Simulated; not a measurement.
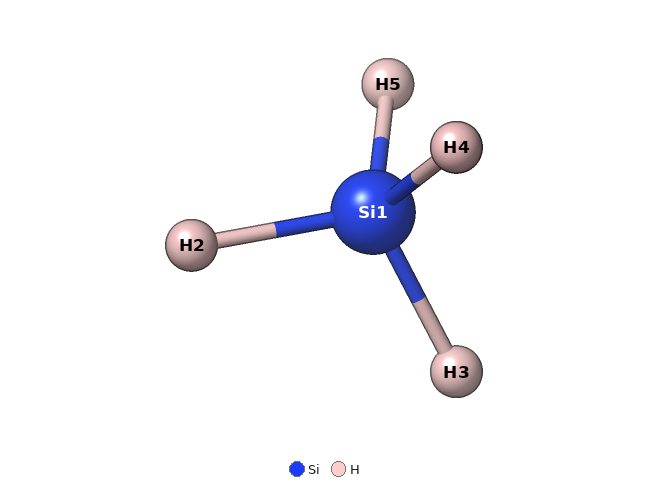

The atoms are numbered. The computed structure is the end point of a PBE0-D4/def2-TZVP optimisation. No frequency run is at hand to confirm it as a minimum.

Describe the coordination of atom 1.

Answer. Si1 has 4 neighbours (H2 at 1.48, H3 at 1.48, H4 at 1.48, H5 at 1.48 Å); the arrangement is tetrahedral.

The PBE0-D4/def2-TZVP relaxation behind this (5 atoms in its input) took 1.9 s of wall time on 2 threads of Arm Neoverse V2. The host was shared, so the time is rough. The program was a development build.
